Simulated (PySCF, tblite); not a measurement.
# C4H11BO2Si: geometry, infrared bands and NMR shifts

What infrared bands and NMR shifts should C4H11BO2Si (`C=CB(O[SiH3])OCC`) show?

Programs: tblite 0.8.0 and PySCF 2.14.0, with density-fitted response routines of our own. Each step states its level of theory. These are calculated values for one molecule in the gas phase, unless marked as measured. Atoms are numbered from 0 throughout.

### Step 1. The molecule as given

19 atoms, charge 0, multiplicity 1; geometry from: force field or distance geometry start.

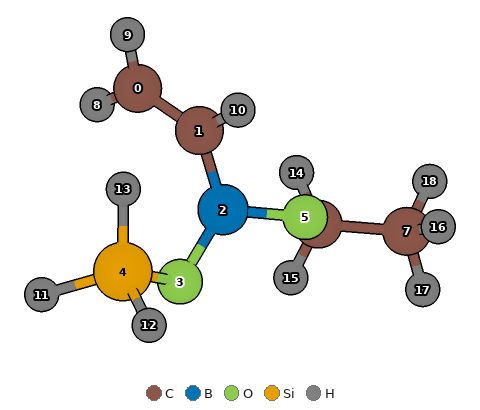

The starting geometry (carbon brown, boron blue, oxygen green, silicon amber, hydrogen grey), atoms numbered.

### Step 2. Geometry optimisation with GFN2-xTB

The job: settings as JSON, then the geometry in Å.

```
{"job": {"kind": "relax", "xc": "GFN2-xTB", "basis": "xTB"}, "charge": 0, "multiplicity": 1}
C     -1.553200     2.122200    -0.388800
C     -0.958100     1.274600     0.420000
B     -0.315700    -0.080000    -0.056400
O     -1.189400    -1.220100    -0.335600
Si    -2.788700    -0.986600     0.262100
O      1.006800    -0.359400     0.454000
C      1.968800    -0.453300    -0.523700
C      3.301900    -0.744300     0.158800
H     -1.666400     1.956500    -1.452300
H     -1.963800     3.025700     0.068200
H     -0.886600     1.510800     1.500100
H     -3.694700    -1.197700    -0.899900
H     -3.129500    -1.985100     1.302900
H     -2.928700     0.385400     0.750300
H      2.070100     0.480300    -1.105700
H      1.787000    -1.286300    -1.240800
H      3.170700    -0.765200     1.261900
H      3.715500    -1.741700    -0.150400
H      4.044500     0.073300    -0.032100
```

The run is started by

```bash
$ OMP_NUM_THREADS=1 python probes_run.py task.json out
```

The driver reads the jobs from task.json and runs them one after another.

The log of the run:

```text
step      E/eV     max force
  0    -688.53899    3.330
  1    -688.99230    1.979
  2    -689.22751    1.535
  3    -689.30902    0.849
  4    -689.37099    0.614
  5    -689.41513    0.558
  6    -689.47817    0.720
  7    -689.55170    0.758
  8    -689.61377    0.545
  9    -689.65315    0.402
 10    -689.68694    0.476
 11    -689.71632    0.480
 12    -689.74882    0.418
 13    -689.78086    0.378
 14    -689.80863    0.345
 15    -689.82809    0.248
 16    -689.84069    0.223
 17    -689.85047    0.218
 18    -689.85968    0.271
 19    -689.86885    0.235
 20    -689.87967    0.290
 21    -689.89469    0.302
 22    -689.91463    0.411
 23    -689.93710    0.482
 24    -689.95569    0.616
 25    -689.96653    0.703
 26    -689.99648    0.345
 27    -690.02277    0.268
 28    -690.05552    0.313
 29    -690.08214    0.358
 30    -690.11525    0.392
 31    -690.15302    0.374
 32    -690.19708    0.374
 33    -690.22888    0.548
 34    -690.21145    0.649
 35    -690.26277    0.358
 36    -690.27578    0.280
 37    -690.31041    0.325
 38    -690.31801    0.266
 39    -690.33363    0.234
 40    -690.34445    0.266
 41    -690.35514    0.233
 42    -690.36202    0.231
 43    -690.36724    0.195
 44    -690.37256    0.194
 45    -690.37925    0.204
 46    -690.38615    0.208
 47    -690.39189    0.160
 48    -690.39632    0.128
 49    -690.40004    0.127
 50    -690.40334    0.124
 51    -690.40598    0.091
 52    -690.40816    0.109
 53    -690.41043    0.115
 54    -690.41327    0.138
 55    -690.41599    0.122
 56    -690.41839    0.093
 57    -690.42082    0.117
 58    -690.42381    0.123
 59    -690.42713    0.121
 60    -690.42987    0.108
 61    -690.43161    0.094
 62    -690.43301    0.072
 63    -690.43468    0.092
 64    -690.43662    0.095
 65    -690.43879    0.096
 66    -690.44134    0.109
 67    -690.44447    0.120
 68    -690.44780    0.130
 69    -690.45050    0.146
 70    -690.45204    0.132
 71    -690.45307    0.103
 72    -690.45426    0.078
 73    -690.45577    0.056
 74    -690.45639    0.050
 75    -690.45709    0.067
 76    -690.45744    0.044
 77    -690.45781    0.034
 78    -690.45810    0.036
 79    -690.45838    0.035
 80    -690.45872    0.041
 81    -690.45918    0.042
 82    -690.45970    0.044
 83    -690.46018    0.052
 84    -690.46062    0.053
 85    -690.46110    0.050
 86    -690.46174    0.054
 87    -690.46249    0.053
 88    -690.46324    0.051
 89    -690.46391    0.059
 90    -690.46460    0.060
 91    -690.46540    0.068
 92    -690.46629    0.057
 93    -690.46697    0.053
 94    -690.46743    0.050
 95    -690.46787    0.044
 96    -690.46841    0.046
 97    -690.46895    0.058
 98    -690.46941    0.050
 99    -690.46978    0.055
100    -690.47017    0.052
101    -690.47062    0.042
102    -690.47112    0.053
103    -690.47156    0.052
104    -690.47192    0.050
105    -690.47226    0.044
106    -690.47260    0.044
107    -690.47293    0.034
108    -690.47323    0.036
109    -690.47346    0.035
110    -690.47377    0.041
111    -690.47416    0.041
112    -690.47459    0.046
113    -690.47497    0.056
114    -690.47529    0.045
115    -690.47566    0.050
116    -690.47614    0.052
117    -690.47690    0.057
118    -690.47760    0.058
119    -690.47835    0.062
120    -690.47921    0.094
121    -690.47958    0.137
122    -690.48088    0.080
123    -690.48159    0.058
124    -690.48235    0.061
125    -690.48287    0.078
126    -690.48350    0.103
127    -690.48420    0.115
128    -690.48460    0.044
129    -690.48480    0.027
130    -690.48491    0.026
131    -690.48499    0.021
132    -690.48509    0.026
133    -690.48519    0.031
134    -690.48529    0.025
135    -690.48537    0.024
136    -690.48547    0.027
137    -690.48563    0.034
138    -690.48591    0.043
139    -690.48638    0.058
140    -690.48703    0.083
141    -690.48749    0.086
142    -690.48837    0.082
143    -690.48917    0.068
144    -690.49035    0.063
145    -690.49122    0.061
146    -690.49185    0.083
147    -690.49201    0.084
148    -690.49283    0.103
149    -690.49329    0.054
150    -690.49382    0.043
151    -690.49444    0.035
152    -690.49458    0.034
153    -690.49474    0.034
154    -690.49486    0.032
155    -690.49496    0.032
156    -690.49500    0.019
157    -690.49506    0.026
158    -690.49511    0.021
159    -690.49522    0.020
160    -690.49530    0.022
161    -690.49540    0.025
162    -690.49549    0.029
163    -690.49562    0.030
164    -690.49581    0.036
165    -690.49605    0.048
166    -690.49622    0.086
167    -690.49653    0.062
168    -690.49681    0.047
169    -690.49718    0.044
170    -690.49759    0.044
171    -690.49799    0.051
172    -690.49744    0.138
173    -690.49857    0.096
174    -690.49881    0.050
175    -690.49908    0.094
176    -690.49950    0.024
177    -690.49969    0.020
178    -690.49997    0.067
179    -690.50018    0.026
180    -690.50035    0.024
181    -690.50091    0.057
182    -690.50122    0.053
183    -690.50149    0.048
184    -690.50179    0.037
185    -690.50202    0.042
186    -690.50203    0.077
187    -690.50230    0.046
188    -690.50243    0.032
189    -690.50255    0.036
190    -690.50281    0.033
191    -690.50297    0.038
192    -690.50328    0.038
193    -690.50347    0.051
194    -690.50348    0.059
195    -690.50383    0.026
196    -690.50396    0.021
197    -690.50422    0.031
198    -690.50432    0.024
199    -690.50447    0.020
200    -690.50462    0.021
201    -690.50468    0.019
202    -690.50473    0.019
203    -690.50482    0.031
204    -690.50488    0.031
205    -690.50498    0.019
206    -690.50519    0.026
207    -690.50534    0.033
208    -690.50548    0.035
209    -690.50561    0.031
210    -690.50566    0.038
211    -690.50581    0.027
212    -690.50590    0.019
213    -690.50602    0.019
214    -690.50616    0.033
215    -690.50631    0.028
216    -690.50664    0.041
217    -690.50724    0.095
218    -690.50032    0.299
219    -690.50767    0.047
220    -690.50797    0.094
221    -690.50863    0.094
222    -690.50675    0.216
223    -690.50939    0.037
224    -690.50977    0.037
225    -690.50897    0.167
226    -690.51068    0.036
227    -690.51104    0.036
228    -690.51124    0.095
229    -690.51179    0.041
230    -690.51205    0.039
231    -690.51298    0.058
232    -690.51339    0.032
233    -690.51361    0.030
234    -690.51382    0.034
235    -690.51397    0.030
236    -690.51411    0.028
237    -690.51422    0.024
238    -690.51428    0.020
239    -690.51435    0.020
240    -690.51440    0.018
241    -690.51443    0.015
242    -690.51446    0.012
243    -690.51450    0.017
244    -690.51454    0.025
245    -690.51459    0.031
246    -690.51465    0.029
247    -690.51472    0.021
248    -690.51481    0.023
249    -690.51491    0.020
250    -690.51501    0.023
251    -690.51512    0.024
252    -690.51523    0.025
253    -690.51532    0.021
254    -690.51541    0.018
255    -690.51547    0.013
256    -690.51550    0.010
```

Step by step: (not every step is listed)

| step | energy from step 0 (eV) | largest force (eV/Å) |
| --- | --- | --- |
| 0 | 0.0000 | 3.3300 |
| 1 | -0.4533 | 1.9790 |
| 2 | -0.6885 | 1.5347 |
| 3 | -0.7700 | 0.8492 |
| 4 | -0.8320 | 0.6141 |
| 5 | -0.8761 | 0.5584 |
| 6 | -0.9392 | 0.7201 |
| 7 | -1.0127 | 0.7577 |
| 8 | -1.0748 | 0.5446 |
| 32 | -1.6581 | 0.3736 |
| 56 | -1.8794 | 0.0925 |
| 80 | -1.9197 | 0.0408 |
| 104 | -1.9329 | 0.0502 |
| 128 | -1.9456 | 0.0439 |
| 152 | -1.9556 | 0.0337 |
| 176 | -1.9605 | 0.0244 |
| 200 | -1.9656 | 0.0210 |
| 224 | -1.9708 | 0.0369 |
| 248 | -1.9758 | 0.0229 |
| 251 | -1.9761 | 0.0244 |
| 252 | -1.9762 | 0.0248 |
| 253 | -1.9763 | 0.0210 |
| 254 | -1.9764 | 0.0181 |
| 255 | -1.9765 | 0.0126 |
| 256 | -1.9765 | 0.0103 |

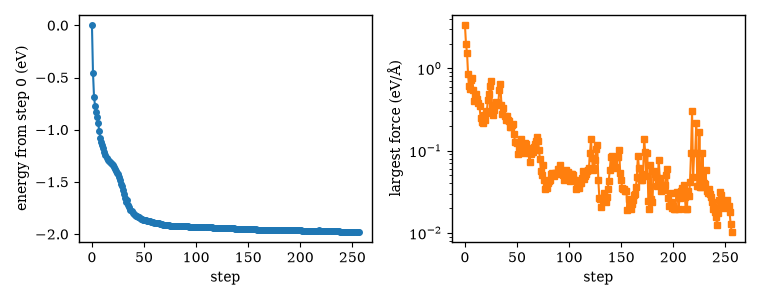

Energy and largest force along the relaxation.

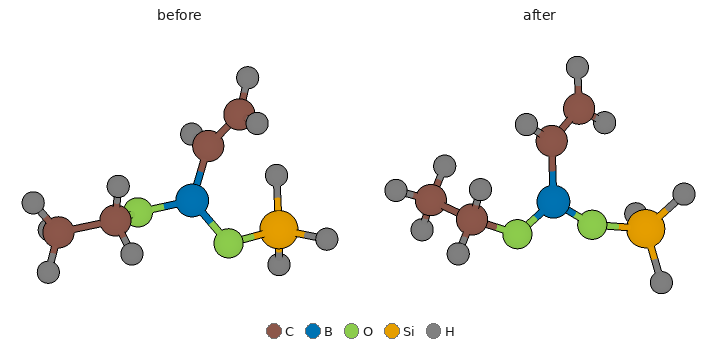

Before and after, at one scale.

Close pairs (by a distance rule), those that changed most:

| bond | before (Å) | after (Å) | change (Å) |
| --- | --- | --- | --- |
| B2–O3 | 1.463 | 1.339 | -0.125 |
| O3–Si4 | 1.723 | 1.602 | -0.121 |
| B2–O5 | 1.445 | 1.355 | -0.090 |
| C7–H17 | 1.123 | 1.087 | -0.036 |
| C7–H18 | 1.121 | 1.087 | -0.034 |
| O5–C6 | 1.375 | 1.408 | +0.033 |
| C7–H16 | 1.111 | 1.088 | -0.023 |
| C1–H10 | 1.108 | 1.085 | -0.023 |

The next job starts from the end point, and lists it.

### Step 3. Harmonic vibrations with GFN2-xTB

The job: settings as JSON, then the geometry in Å.

```
{"job": {"kind": "ir", "xc": "GFN2-xTB", "basis": "xTB"}, "charge": 0, "multiplicity": 1}
C     -1.235268     2.020584     0.198141
C     -0.280074     1.263605    -0.323949
B     -0.294275    -0.320507    -0.302203
O     -1.427090    -0.994036    -0.067074
Si    -2.991039    -1.195043     0.217610
O      0.793724    -1.097054    -0.522128
C      2.104610    -0.631649    -0.738009
C      2.770833    -0.186377     0.560082
H     -2.093873     1.579432     0.680037
H     -1.207056     3.099998     0.176487
H      0.563066     1.766136    -0.786830
H     -3.777749    -0.276023    -0.612725
H     -3.268094    -2.589138    -0.124146
H     -3.221568    -0.916916     1.638772
H      2.103609     0.194555    -1.460103
H      2.657741    -1.471036    -1.173903
H      2.216605     0.640442     0.998424
H      2.784511    -1.008177     1.271398
H      3.791582     0.130454     0.362657
```

The log of the run:

```text
mode    cm-1     km/mol
  1      31.5      0.16
  2      56.7      1.47
  3      79.2      1.16
  4      89.8      0.35
  5     114.9      0.56
  6     131.7      0.48
  7     171.8      1.14
  8     215.3      0.66
  9     261.2      1.41
 10     330.7      1.99
 11     356.9      3.92
 12     464.0      5.32
 13     484.2      2.32
 14     597.4     20.15
 15     619.4     83.81
 16     622.6     53.09
 17     655.3     68.64
 18     776.1    205.67
 19     792.1    203.87
 20     822.8    390.99
 21     831.0      8.00
 22     896.4     81.84
 23     927.7     13.45
 24     954.1     61.93
 25    1033.7     36.72
 26    1040.5     10.69
 27    1072.6     61.73
 28    1094.5     25.88
 29    1154.3      7.59
 30    1224.6    372.71
 31    1259.8     44.97
 32    1300.9     82.62
 33    1331.5    518.94
 34    1337.9    341.51
 35    1397.4      5.51
 36    1414.8     17.99
 37    1478.0      3.20
 38    1481.0      0.06
 39    1496.6      2.40
 40    1669.7     23.17
 41    2204.2    409.70
 42    2225.0    284.23
 43    2267.2    194.32
 44    2893.7     48.50
 45    2931.9     39.93
 46    3020.8     53.73
 47    3039.0     24.26
 48    3043.0     32.54
 49    3048.0     22.82
 50    3069.5     39.50
 51    3097.3     61.24
```

Which atoms move in the most intense modes:

| cm⁻¹ | km/mol | atoms |
| --- | --- | --- |
| 776 | 205.7 | H12 49 %, H13 43 % |
| 792 | 203.9 | H11 60 %, H13 25 % |
| 823 | 391.0 | H12 33 %, H11 29 %, H13 26 % |
| 1225 | 372.7 | O5 33 %, B2 30 %, C6 13 % |
| 1332 | 518.9 | O3 31 %, B2 27 %, H15 20 % |
| 1338 | 341.5 | H15 23 %, B2 21 %, H14 19 %, O3 17 % |
| 2204 | 409.7 | H11 68 %, H13 28 % |
| 2225 | 284.2 | H13 63 %, H11 23 %, H12 10 % |

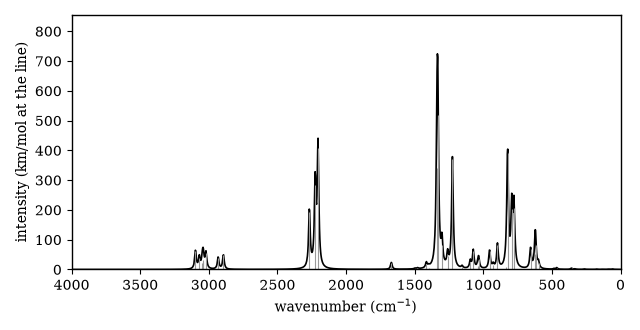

The infrared spectrum from these modes, unscaled. Lines are broadened to a width of 14 cm⁻¹ (Lorentzian).

### Step 4. Shielding tensors: PBE0/pcSseg-1

Settings changed since step 3:

```diff
@@ -1,2 +1,2 @@
-{"job": {"kind": "ir", "xc": "GFN2-xTB", "basis": "xTB"}, "charge": 0, "multiplicity": 1}
+{"job": {"kind": "nmr", "xc": "PBE0", "basis": "pcSseg-1"}, "charge": 0, "multiplicity": 1}
 C     -1.235268     2.020584     0.198141
```

Level: GIAO PBE0/pcSseg-1 NMR shielding, non-relativistic, gas phase.

The log of the run:

```text
coarse grid: 16048 points
cycle   1  E = -623.1578742158  dE =  9.211e-01  |g| = 8.999e-01  |ddm| = 3.746e+00
cycle   2  E = -622.9735085143  dE =  1.844e-01  |g| = 1.345e+00  |ddm| = 1.666e+00
cycle   3  E = -623.3061648226  dE = -3.327e-01  |g| = 1.186e-01  |ddm| = 1.145e+00
cycle   4  E = -623.3089184457  dE = -2.754e-03  |g| = 4.290e-02  |ddm| = 1.128e-01
cycle   5  E = -623.3093650405  dE = -4.466e-04  |g| = 9.409e-03  |ddm| = 3.514e-02
cycle   6  E = -623.3093808983  dE = -1.586e-05  |g| = 4.727e-03  |ddm| = 9.447e-03
cycle   7  E = -623.3093865948  dE = -5.696e-06  |g| = 4.211e-04  |ddm| = 3.798e-03
final grid: 149480 points
cycle   8  E = -623.3766191827  dE = -4.468e-05  |g| = 1.201e-02  |ddm| = 3.163e-02
cycle   9  E = -623.3765929574  dE =  2.623e-05  |g| = 1.706e-02  |ddm| = 1.777e-02
cycle  10  E = -623.3766477828  dE = -5.483e-05  |g| = 1.430e-03  |ddm| = 1.090e-02
cycle  11  E = -623.3766482184  dE = -4.356e-07  |g| = 2.064e-04  |ddm| = 1.249e-03
cycle  12  E = -623.3766482260  dE = -7.564e-09  |g| = 9.701e-05  |ddm| = 2.145e-04
cycle  13  E = -623.3766482276  dE = -1.608e-09  |g| = 3.807e-05  |ddm| = 8.578e-05
cycle  14  E = -623.3766482278  dE = -2.510e-10  |g| = 6.462e-06  |ddm| = 2.748e-05
converged SCF energy = -623.3766482278

GIAO shielding tensors (ppm)
atom      isotropic    diamagn.    paramagn.     s11        s22        s33       span
  0 C       43.116     256.171    -213.055    -83.566     45.348    167.567    251.132
  1 C       49.764     263.356    -213.592    -72.225     39.702    181.814    254.039
  2 B       78.398     198.469    -120.071     65.003     80.688     89.504     24.502
  3 O      250.699     398.238    -147.540    136.980    251.740    363.377    226.397
  4 Si     398.782     880.426    -481.645    357.827    371.964    466.554    108.727
  5 O      184.041     397.035    -212.994     38.488    203.457    310.178    271.689
  6 C      123.383     243.569    -120.186     92.986    110.630    166.533     73.547
  7 C      166.047     249.740     -83.693    147.076    165.213    185.853     38.777
  8 H       25.477      34.012      -8.535     22.187     24.996     29.249      7.061
  9 H       25.227      30.082      -4.856     22.518     24.668     28.495      5.978
 10 H       25.294      34.583      -9.288     21.961     24.212     29.710      7.749
 11 H       26.435      29.507      -3.071     23.223     25.221     30.862      7.639
 12 H       26.474      28.711      -2.237     22.584     25.091     31.747      9.163
 13 H       26.440      29.954      -3.514     23.374     24.733     31.213      7.839
 14 H       27.362      31.251      -3.888     23.593     27.046     31.448      7.855
 15 H       27.503      28.515      -1.012     22.470     27.316     32.724     10.254
 16 H       30.440      32.507      -2.067     26.008     30.839     34.474      8.466
 17 H       30.258      30.020       0.238     26.967     28.230     35.577      8.609
 18 H       30.779      27.835       2.944     27.076     27.381     37.880     10.804
```

Wall time 62 s (1 thread of Arm Neoverse N1, shared host); peak memory 0.91 GiB.

The references, computed at this level on geometries of the same kind, shield at (ppm): 1H TMS 31.72, 13C TMS 186.9, 29Si TMS 349.2, 17O H2O 336.1, 11B BF3·OEt2 100.1. Their shielding less the atom's gives the shift. The references are single molecules in the gas phase, so shifts against H2O, NH3, PH3, H3PO4 or CFCl3 are not on the usual liquid scales and can be off by tens of ppm. Atoms listed in one row are averaged.

| atoms | environment | σ (ppm) | δ (ppm) | δ scaled to CDCl3 |
| --- | --- | --- | --- | --- |
| C0 | terminal =CH2 carbon | 43.1 | 143.8 | 138.4 |
| C1 | alkene CH | 49.8 | 137.2 | 132.0 |
| C6 | sp3 CH2 bonded to O | 123.4 | 63.5 | 60.1 |
| C7 | methyl carbon | 166.0 | 20.9 | 18.5 |
| H9 | hydrogen on a terminal =CH2 carbon | 25.23 | 6.49 | 6.22 |
| H10 | hydrogen on an alkene CH | 25.29 | 6.42 | 6.16 |
| H8 | hydrogen on a terminal =CH2 carbon | 25.48 | 6.24 | 5.99 |
| H11, H12, H13 | hydrogen on a silicon bonded to O | 26.45 | 5.27 | – |
| H14, H15 | hydrogen on an sp3 CH2 bonded to O | 27.43 | 4.28 | 4.14 |
| H16, H17, H18 | hydrogen on a methyl carbon | 30.49 | 1.22 | 1.26 |
| B2 | boron bonded to C, 2 O | 78.4 | 21.7 | – |
| O5 | oxygen bonded to C, B | 184.0 | 152.0 | – |
| O3 | oxygen bonded to B, Si | 250.7 | 85.4 | – |
| Si4 | silicon bonded to O, 3 H | 398.8 | -49.6 | – |

The scaled column applies a straight-line fit of computed shieldings to shifts measured in CDCl3 (root-mean-square error 0.16 ppm for H, 1.9 ppm for C).

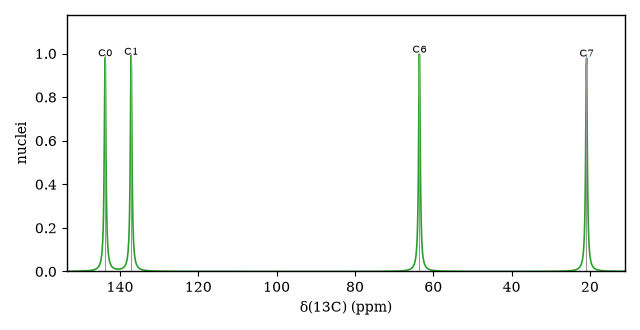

13C lines at the computed shifts, without couplings. Lines are broadened to a width of 0.49 ppm (Lorentzian).

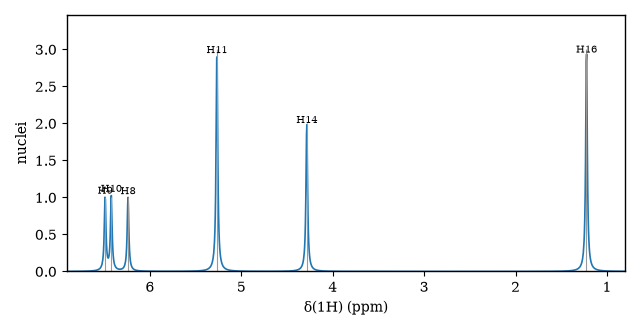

1H lines at the computed shifts, without couplings. Lines are broadened to a width of 0.02 ppm (Lorentzian).

Charges from the same density, by scheme (e):

| atoms | Mulliken | IAO | Hirshfeld | ESP fit |
| --- | --- | --- | --- | --- |
| C0 | -0.15 | -0.25 | -0.08 | -0.29 |
| C1 | -0.47 | -0.31 | -0.12 | -0.44 |
| B2 | 0.68 | 0.48 | 0.24 | 0.81 |
| O3 | -0.56 | -0.64 | -0.25 | -0.49 |
| Si4 | 0.67 | 0.89 | 0.40 | 0.58 |
| O5 | -0.48 | -0.39 | -0.18 | -0.61 |
| C6 | 0.02 | -0.04 | 0.02 | 0.42 |
| C7 | -0.32 | -0.43 | -0.12 | -0.38 |

IAO charges:

C0 -0.25; C1 -0.31; B2 0.48; O3 -0.64; Si4 0.89; O5 -0.39; C6 -0.04; C7 -0.43; H8 0.14; H9 0.15; H10 0.14; H11 -0.15; H12 -0.14; H13 -0.15; H14 0.12; H15 0.15; H16 0.14; H17 0.15; H18 0.15

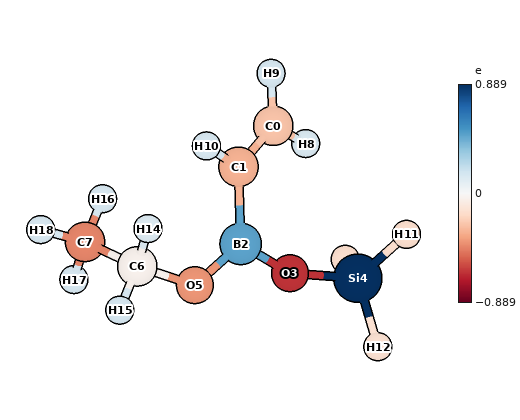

IAO charges, as colours on the atoms.

Mayer bond orders: C0–C1 1.99, C1–B2 0.92, B2–O3 1.09, O3–Si4 0.94, B2–O5 1.18, O5–C6 0.88, C6–C7 1.07.

### Step 5. Outcome

```
                                                              quantity                                   value
                             strongest single infrared mode (GFN2-xTB)                   1332 cm⁻¹, 519 km/mol
                                          zero-point energy (GFN2-xTB)                           89.9 kcal/mol
                                13C shifts against TMS (PBE0/pcSseg-1)            143.8, 137.2, 63.5, 20.9 ppm
1H shifts against TMS (PBE0/pcSseg-1, means over atoms taken as alike)  6.49, 6.42, 6.24, 5.27, 4.28, 1.22 ppm
                           11B shifts against BF3·OEt2 (PBE0/pcSseg-1)                                21.7 ppm
                                17O shifts against H2O (PBE0/pcSseg-1)                         152.0, 85.4 ppm
                               29Si shifts against TMS (PBE0/pcSseg-1)                               -49.6 ppm
```

The optimisation took 256 steps and gained 1.977 eV; among the close pairs (by a distance rule), B2–O3 changed most, from 1.463 to 1.339 Å. No mode is imaginary among the 51: a minimum at this level. The strongest single mode, at 1332 cm⁻¹, is spread over several atoms, O3, B2, H15 among them. GFN2-xTB is a fitted tight-binding method: band positions and strengths are rough. Its intensities can rank the bands wrongly. C0 (terminal =CH2 carbon) lies farthest downfield among carbon, at 143.8 ppm; the olefinic region. At PBE0/pcSseg-1: The largest span, 272 ppm, is at O5, where the paramagnetic term is -213 ppm.
